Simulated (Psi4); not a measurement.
# UBHLYP/6-311+G(d,p) run of CH5OSi (SMILES CO[SiH2])

Aim: the vertical ionisation energy of CH5OSi at UBHLYP/6-311+G**, from 2 runs. 

Program for the calculation: Psi4 1.11.

3 further runs of the same task are left out: 3 set aside as unsound or not needed.

## (1) Starting point

CH5OSi has 8 atoms, charge 0, and is taken as a doublet. SMILES: `CO[SiH2]`. The coordinates come from a PBE0-D4/def2-TZVP relaxation. This is one conformer, not always the lowest.

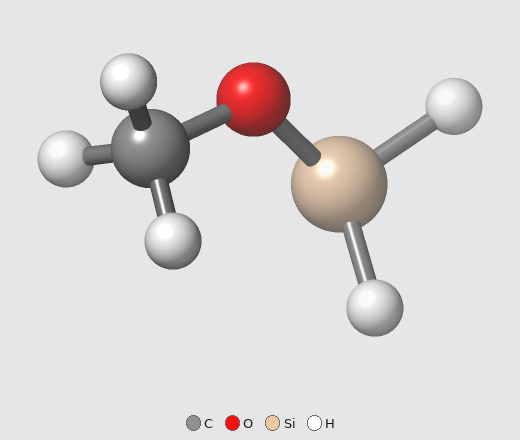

Viewed from a chosen angle; carbon grey, oxygen red, silicon light orange, hydrogen white.

## (2) Energy and gradient at UBHLYP/6-311+G(d,p)

File run.py:

```python
import psi4

psi4.set_memory(1600000000)
psi4.set_num_threads(1)
psi4.set_output_file('output.dat', False)

m = psi4.geometry("""
0 2
C     -0.51362756     2.04241600     0.64382969
O     -0.36963043     0.21637364    -1.28822630
Si    -0.00642507    -2.82721926    -0.77081929
H     -0.21353905     3.89869397    -0.20201172
H      0.93276882     1.73628036     2.09495038
H     -2.37406293     2.02257387     1.54825261
H      0.66291592    -3.95840931    -3.25713195
H      2.05583305    -3.23861263     1.12589883
units bohr
symmetry c1
no_reorient
no_com
""")

psi4.set_options({
    'reference': 'uks',
    'puream': True,
    'e_convergence': 1e-09,
    'd_convergence': 1e-08,
    'scf_type': 'pk',
    'dft_radial_points': 99,
    'dft_spherical_points': 590,
    'maxiter': 200,
})

e_tot, wfn = psi4.gradient("bhhlyp/6-311+G**", return_wfn=True)
psi4.oeprop(wfn, "LOWDIN_CHARGES", "MULLIKEN_CHARGES", "QUADRUPOLE", title="BHHLYP")
print('gradient / Eh bohr^-1')
print(e_tot.np.round(6))
print(f'energy = {wfn.energy():.10f} Eh')
```

On the command line:

```bash
$ python run.py
```

output.dat:

```text
Psi4 1.11 release

gradient() will perform analytic gradient computation.

   => Loading Basis Set <=

    Name: 6-311+G**
    Role: ORBITAL
    Keyword: BASIS

         ---------------------------------------------------------
                                   SCF
                              UKS Reference
                        1 Threads,   1525 MiB Core
         ---------------------------------------------------------

  ==> Geometry <==

    Molecular point group: c1
    Full point group: C1

    Geometry (in Bohr), charge = 0, multiplicity = 2:

       Center              X                  Y                   Z               Mass
    ------------   -----------------  -----------------  -----------------  -----------------
         C           -0.513627560000     2.042416000000     0.643829690000    12.000000000000
         O           -0.369630430000     0.216373640000    -1.288226300000    15.994914619570
         SI          -0.006425070000    -2.827219260000    -0.770819290000    27.976926534650
         H           -0.213539050000     3.898693970000    -0.202011720000     1.007825032230
         H            0.932768820000     1.736280360000     2.094950380000     1.007825032230
         H           -2.374062930000     2.022573870000     1.548252610000     1.007825032230
         H            0.662915920000    -3.958409310000    -3.257131950000     1.007825032230
         H            2.055833050000    -3.238612630000     1.125898830000     1.007825032230

  Running in c1 symmetry.

  Rotational constants: A =      1.10061  B =      0.16560  C =      0.15216 [cm^-1]
  Rotational constants: A =  32995.51901  B =   4964.67330  C =   4561.69736 [MHz]
  Nuclear repulsion =  109.472985498490573

  Charge       = 0
  Multiplicity = 2
  Electrons    = 33
  Nalpha       = 17
  Nbeta        = 16

  ==> Algorithm <==

  SCF Algorithm Type is PK.
  DIIS enabled.
  MOM disabled.
  Fractional occupation disabled.
  Guess Type is SAD.
  Energy threshold   = 1.00e-09
  Density threshold  = 1.00e-08
  Integral threshold = 1.00e-12

  ==> Primary Basis <==

  Basis Set: 6-311+G**
    Blend: 6-311+G**
    Number of shells: 54
    Number of basis functions: 104
    Number of Cartesian functions: 107
    Spherical Harmonics?: true
    Max angular momentum: 2

  ==> DFT Potential <==

   => LibXC <=

    Version 7.1.2

   => Composite Functional: BHANDHLYP <=

    BHandHLYP Hyb-GGA Exchange-Correlation Functional

    Defined through Gaussian implementation.

    Deriv               =              1
    GGA                 =           TRUE
    Meta                =          FALSE

    Exchange Hybrid     =           TRUE
    MP2 Hybrid          =          FALSE

   => Exchange Functionals <=

    0.5000         Becke 88

   => Exact (HF) Exchange <=

    0.5000               HF

   => Correlation Functionals <=

    1.0000   Lee, Yang & Parr

   => LibXC Density Thresholds  <==

    XC_HYB_GGA_XC_BHANDHLYP:  1.00E-15

   => Molecular Quadrature <=

    Radial Scheme          =       TREUTLER
    Pruning Scheme         =           NONE
    Nuclear Scheme         =       TREUTLER

    Blocking Scheme        =         OCTREE
    BS radius alpha        =              1
    Pruning alpha          =              1
    Radial Points          =             99
    Spherical Points       =            590
    Total Points           =         447768
    Total Blocks           =           3171
    Max Points             =            256
    Max Functions          =            103
    Weights Tolerance      =       1.00E-15

  ==> Integral Setup <==

  Using in-core PK algorithm.
   Calculation information:
      Number of atoms:                   8
      Number of AO shells:              54
      Number of primitives:             93
      Number of atomic orbitals:       107
      Number of basis functions:       104

      Integral cutoff                 1.00e-12
      Number of threads:                 1

  Performing in-core PK
  Using 29817060 doubles for integral storage.
  We computed 1004100 shell quartets total.
  Whereas there are 1103355 unique shell quartets.

  ==> DiskJK: Disk-Based J/K Matrices <==

    J tasked:                  Yes
    K tasked:                  Yes
    wK tasked:                  No
    Memory [MiB]:              892
    Schwarz Cutoff:          1E-12

  Cached 20.0% of DFT collocation blocks in 0.210 [GiB].

  Minimum eigenvalue in the overlap matrix is 1.7223230841E-03.
  Reciprocal condition number of the overlap matrix is 2.1122353619E-04.
    Using symmetric orthogonalization.

  ==> Pre-Iterations <==

  SCF Guess: Superposition of Atomic Densities via on-the-fly atomic UHF (no occupation information).

   -------------------------
    Irrep   Nso     Nmo
   -------------------------
     A        104     104
   -------------------------
    Total     104     104
   -------------------------

  ==> Iterations <==

                        Total Energy        Delta E     RMS |[F,P]|

   @UKS iter SAD:  -405.11542587622523   -4.05115e+02   0.00000e+00
   @UKS iter   1:  -405.60595955901937   -4.90534e-01   6.13872e-03 ADIIS/DIIS
   @UKS iter   2:  -405.53634001057247    6.96195e-02   7.36793e-03 ADIIS/DIIS
   @UKS iter   3:  -405.76606666255151   -2.29727e-01   1.13869e-03 ADIIS/DIIS
   @UKS iter   4:  -405.77051065263032   -4.44399e-03   2.31557e-04 ADIIS/DIIS
   @UKS iter   5:  -405.77079506302266   -2.84410e-04   7.42826e-05 DIIS
   @UKS iter   6:  -405.77082482138746   -2.97584e-05   1.22093e-05 DIIS
   @UKS iter   7:  -405.77082692819954   -2.10681e-06   3.86894e-06 DIIS
   @UKS iter   8:  -405.77082722992174   -3.01722e-07   1.22706e-06 DIIS
   @UKS iter   9:  -405.77082726175411   -3.18324e-08   3.20513e-07 DIIS
   @UKS iter  10:  -405.77082726360754   -1.85344e-09   9.46355e-08 DIIS
   @UKS iter  11:  -405.77082726377455   -1.67006e-10   2.85759e-08 DIIS
   @UKS iter  12:  -405.77082726378899   -1.44382e-11   7.95144e-09 DIIS
  Energy and wave function converged.

  ==> Post-Iterations <==

   Electrons on quadrature grid:
      Nalpha   =   17.0000002334 ; deviation = 2.334e-07
      Nbeta    =   16.0000001049 ; deviation = 1.049e-07
      Ntotal   =   33.0000003383 ; deviation = 3.383e-07

   @Spin Contamination Metric:   2.147919302E-03
   @S^2 Expected:                7.500000000E-01
   @S^2 Observed:                7.521479193E-01
   @S   Expected:                5.000000000E-01
   @S   Observed:                5.000000000E-01

    Orbital Energies [Eh]
    ---------------------

    Alpha Occupied:

       1A    -67.153421     2A    -19.685781     3A    -10.637783
       4A     -5.624173     5A     -3.892259     6A     -3.887418
       7A     -3.885623     8A     -1.165704     9A     -0.798229
      10A     -0.626204    11A     -0.541381    12A     -0.534634
      13A     -0.514358    14A     -0.419877    15A     -0.400048
      16A     -0.380423    17A     -0.251327

    Alpha Virtual:

      18A      0.021547    19A      0.029824    20A      0.045374
      21A      0.057193    22A      0.058096    23A      0.078723
      24A      0.083286    25A      0.094825    26A      0.120342
      27A      0.121210    28A      0.142055    29A      0.185211
      30A      0.206407    31A      0.225765    32A      0.255227
      33A      0.260845    34A      0.264664    35A      0.300154
      36A      0.304169    37A      0.309072    38A      0.345355
      39A      0.393980    40A      0.422121    41A      0.449048
      42A      0.476089    43A      0.483030    44A      0.558676
      45A      0.592503    46A      0.639882    47A      0.655813
      48A      0.687128    49A      0.724431    50A      0.746999
      51A      0.801058    52A      0.903245    53A      0.973035
      54A      1.003618    55A      1.075779    56A      1.091952
      57A      1.213826    58A      1.240502    59A      1.273097
      60A      1.300307    61A      1.343620    62A      1.390255
      63A      1.454154    64A      1.529495    65A      1.543995
      66A      1.610831    67A      1.621840    68A      1.643260
      69A      1.668043    70A      1.713026    71A      1.757087
      72A      1.777307    73A      1.845170    74A      2.026381
      75A      2.121101    76A      2.187175    77A      2.219842
      78A      2.262584    79A      2.516523    80A      2.576225
      81A      2.585015    82A      2.603883    83A      2.647783
      84A      2.700890    85A      2.731176    86A      2.907321
      87A      3.025727    88A      3.103805    89A      3.168168
      90A      3.281045    91A      3.477271    92A      3.917423
      93A      3.939826    94A      4.177515    95A      5.194388
      96A      5.244478    97A      5.708888    98A      5.814217
      99A     11.626061   100A     11.729857   101A     11.799376
     102A     24.306359   103A     50.489147   104A    142.096182

    Beta Occupied:

       1A    -67.149182     2A    -19.681820     3A    -10.637912
       4A     -5.619047     5A     -3.885155     6A     -3.883274
       7A     -3.878895     8A     -1.156837     9A     -0.796477
      10A     -0.612289    11A     -0.534537    12A     -0.530835
      13A     -0.499057    14A     -0.411422    15A     -0.381062
      16A     -0.370430

    Beta Virtual:

      17A     -0.054431    18A      0.024253    19A      0.031366
      20A      0.046133    21A      0.057473    22A      0.064474
      23A      0.080266    24A      0.086107    25A      0.106716
      26A      0.122409    27A      0.128224    28A      0.148388
      29A      0.185949    30A      0.208351    31A      0.227552
      32A      0.258441    33A      0.262099    34A      0.265342
      35A      0.300773    36A      0.306121    37A      0.323772
      38A      0.349978    39A      0.398262    40A      0.429083
      41A      0.453125    42A      0.479068    43A      0.491616
      44A      0.572332    45A      0.593971    46A      0.642919
      47A      0.661495    48A      0.699044    49A      0.731480
      50A      0.761523    51A      0.823066    52A      0.909990
      53A      0.978003    54A      1.009452    55A      1.079177
      56A      1.096577    57A      1.215913    58A      1.246724
      59A      1.291769    60A      1.308269    61A      1.348626
      62A      1.392313    63A      1.464412    64A      1.529902
      65A      1.550284    66A      1.618156    67A      1.622598
      68A      1.644210    69A      1.675146    70A      1.718862
      71A      1.757645    72A      1.779244    73A      1.845650
      74A      2.035031    75A      2.121484    76A      2.193703
      77A      2.222387    78A      2.263181    79A      2.516697
      80A      2.577137    81A      2.585631    82A      2.604436
      83A      2.647953    84A      2.710590    85A      2.740706
      86A      2.908177    87A      3.035105    88A      3.107496
      89A      3.173704    90A      3.287569    91A      3.481722
      92A      3.917820    93A      3.940539    94A      4.179835
      95A      5.205490    96A      5.248863    97A      5.711204
      98A      5.821931    99A     11.638949   100A     11.732030
     101A     11.801562   102A     24.306256   103A     50.492111
     104A    142.099926

    Final Occupation by Irrep:
              A
    DOCC [    16 ]
    SOCC [     1 ]
    NA   [    17 ]
    NB   [    16 ]

  @UKS Final Energy:  -405.77082726378899

   => Energetics <=

    Nuclear Repulsion Energy =            109.4729854984905728
    One-Electron Energy =                -776.4382870136516885
    Two-Electron Energy =                 280.1861969418411036
    DFT Exchange-Correlation Energy =     -18.9917226904689471
    Empirical Dispersion Energy =           0.0000000000000000
    VV10 Nonlocal Energy =                  0.0000000000000000
    Total Energy =                       -405.7708272637889877

  UHF NO Occupations:
  HONO-2 :   15  A 1.9997853
  HONO-1 :   16  A 1.9992538
  HONO-0 :   17  A 1.0000000
  LUNO+0 :   18  A 0.0007462
  LUNO+1 :   19  A 0.0002147
  LUNO+2 :   20  A 0.0000734
  LUNO+3 :   21  A 0.0000179

Computation Completed

Properties will be evaluated at   0.000000,   0.000000,   0.000000 [a0]

Properties computed using the SCF density matrix

 Multipole Moments:

 ------------------------------------------------------------------------------------
     Multipole            Electronic (a.u.)      Nuclear  (a.u.)        Total (a.u.)
 ------------------------------------------------------------------------------------

 L = 1.  Multiply by 2.5417464519 to convert [e a0] to [Debye]
 Dipole X            :          5.0319154           -5.0648440           -0.0329286
 Dipole Y            :         25.2959389          -25.1350583            0.1608806
 Dipole Z            :         16.4384689          -15.9243442            0.5141247
 Magnitude           :                                                    0.5397139

 ------------------------------------------------------------------------------------

	total time  =         41 seconds =       0.68 minutes

         ------------------------------------------------------------
                                   SCF GRAD
         ------------------------------------------------------------

  ==> Geometry <==

    Molecular point group: c1
    Full point group: C1

    Geometry (in Bohr), charge = 0, multiplicity = 2:

       Center              X                  Y                   Z               Mass
    ------------   -----------------  -----------------  -----------------  -----------------
         C           -0.513627560000     2.042416000000     0.643829690000    12.000000000000
         O           -0.369630430000     0.216373640000    -1.288226300000    15.994914619570
         SI          -0.006425070000    -2.827219260000    -0.770819290000    27.976926534650
         H           -0.213539050000     3.898693970000    -0.202011720000     1.007825032230
         H            0.932768820000     1.736280360000     2.094950380000     1.007825032230
         H           -2.374062930000     2.022573870000     1.548252610000     1.007825032230
         H            0.662915920000    -3.958409310000    -3.257131950000     1.007825032230
         H            2.055833050000    -3.238612630000     1.125898830000     1.007825032230

  Nuclear repulsion =  109.472985498490573

  ==> Basis Set <==

  Basis Set: 6-311+G**
    Blend: 6-311+G**
    Number of shells: 54
    Number of basis functions: 104
    Number of Cartesian functions: 107
    Spherical Harmonics?: true
    Max angular momentum: 2

  ==> DirectJKGrad: Integral-Direct SCF Gradients <==

    Gradient:                    1
    J tasked:                  Yes
    K tasked:                  Yes
    wK tasked:                  No
    Integrals threads:           1
    Schwarz Cutoff:          1E-12

  ==> DFT Potential <==

   => LibXC <=

    Version 7.1.2

   => Composite Functional: BHANDHLYP <=

    BHandHLYP Hyb-GGA Exchange-Correlation Functional

    Defined through Gaussian implementation.

    Deriv               =              1
    GGA                 =           TRUE
    Meta                =          FALSE

    Exchange Hybrid     =           TRUE
    MP2 Hybrid          =          FALSE

   => Exchange Functionals <=

    0.5000         Becke 88

   => Exact (HF) Exchange <=

    0.5000               HF

   => Correlation Functionals <=

    1.0000   Lee, Yang & Parr

   => LibXC Density Thresholds  <==

    XC_HYB_GGA_XC_BHANDHLYP:  1.00E-15

   => Molecular Quadrature <=

    Radial Scheme          =       TREUTLER
    Pruning Scheme         =           NONE
    Nuclear Scheme         =       TREUTLER

    Blocking Scheme        =         OCTREE
    BS radius alpha        =              1
    Pruning alpha          =              1
    Radial Points          =             99
    Spherical Points       =            590
    Total Points           =         447768
    Total Blocks           =           3171
    Max Points             =            256
    Max Functions          =            103
    Weights Tolerance      =       1.00E-15

  -Total Gradient:
     Atom            X                  Y                   Z
    ------   -----------------  -----------------  -----------------
       1        0.000513204377    -0.005056303135    -0.001514643375
       2       -0.000053286213    -0.002933966631    -0.004585542798
       3       -0.004342608721     0.005244283561     0.003337170905
       4        0.000802885176     0.004982956486    -0.002090355788
       5        0.003281069655    -0.000527848095     0.003789743614
       6       -0.004323353566     0.000179898810     0.002443702118
       7        0.001172008920    -0.001059608343    -0.003915290799
       8        0.002938017383    -0.000834757673     0.002531567086

	total time  =         12 seconds =       0.20 minutes

Properties will be evaluated at   0.000000,   0.000000,   0.000000 [a0]

Properties computed using the BHHLYP density matrix

 Multipole Moments:

 ------------------------------------------------------------------------------------
     Multipole            Electronic (a.u.)      Nuclear  (a.u.)        Total (a.u.)
 ------------------------------------------------------------------------------------

 L = 1.  Multiply by 2.5417464519 to convert [e a0] to [Debye]
 Dipole X            :          5.0319154           -5.0648440           -0.0329286
 Dipole Y            :         25.2959389          -25.1350583            0.1608806
 Dipole Z            :         16.4384689          -15.9243442            0.5141247
 Magnitude           :                                                    0.5397139

 L = 2.  Multiply by 1.3450342976 to convert [e a0^2] to [Debye ang]
 Quadrupole XX       :        -34.5356401           13.8942092          -20.6414308
 Quadrupole XY       :         19.8634741          -19.9765943           -0.1131202
 Quadrupole XZ       :         -0.6649958            0.3715931           -0.2934027
 Quadrupole YY       :       -204.6067406          185.7705868          -18.8361538
 Quadrupole YZ       :        -50.5798046           51.3977605            0.8179559
 Quadrupole ZZ       :        -64.2486196           42.7848580          -21.4637616
 Traceless XX        :         66.5946933          -66.9223421           -0.3276488
 Traceless YY        :       -103.4764072          104.9540354            1.4776283
 Traceless ZZ        :         36.8817138          -38.0316933           -1.1499795

 ------------------------------------------------------------------------------------
  Mulliken Charges: (a.u.)
   Center  Symbol    Alpha    Beta     Spin     Total
       1     C     3.11395  3.13655 -0.02261 -0.25050
       2     O     4.19267  4.19372 -0.00104 -0.38639
       3    SI     7.20256  6.27290  0.92967  0.52454
       4     H     0.42873  0.42872  0.00001  0.14255
       5     H     0.43851  0.43818  0.00033  0.12331
       6     H     0.43617  0.42907  0.00710  0.13476
       7     H     0.58404  0.54565  0.03839 -0.12969
       8     H     0.60337  0.55522  0.04816 -0.15859

   Total alpha = 17.00000, Total beta = 16.00000, Total charge = -0.00000

  Lowdin Charges: (a.u.)
   Center  Symbol    Alpha    Beta     Spin     Total
       1     C     3.01166  3.00232  0.00934 -0.01397
       2     O     4.34178  4.23641  0.10537 -0.57819
       3    SI     7.08782  6.29010  0.79771  0.62208
       4     H     0.47130  0.47132 -0.00001  0.05738
       5     H     0.47564  0.47499  0.00065  0.04936
       6     H     0.47468  0.47337  0.00131  0.05196
       7     H     0.56376  0.52568  0.03808 -0.08944
       8     H     0.57336  0.52581  0.04755 -0.09917

  Total alpha = 17.00000, Total beta = 16.00000, Total charge = -0.00000
```

On the terminal:

```text
gradient / Eh bohr^-1
[[ 5.130e-04 -5.056e-03 -1.515e-03]
 [-5.300e-05 -2.934e-03 -4.586e-03]
 [-4.343e-03  5.244e-03  3.337e-03]
 [ 8.030e-04  4.983e-03 -2.090e-03]
 [ 3.281e-03 -5.280e-04  3.790e-03]
 [-4.323e-03  1.800e-04  2.444e-03]
 [ 1.172e-03 -1.060e-03 -3.915e-03]
 [ 2.938e-03 -8.350e-04  2.532e-03]]
energy = -405.7708272638 Eh
```

Wall time 55 s (1 thread of Intel Xeon Platinum 8375C at 2.90GHz (Ice Lake), shared host); peak memory 0.68 GiB.

[end of part 1 of 2]
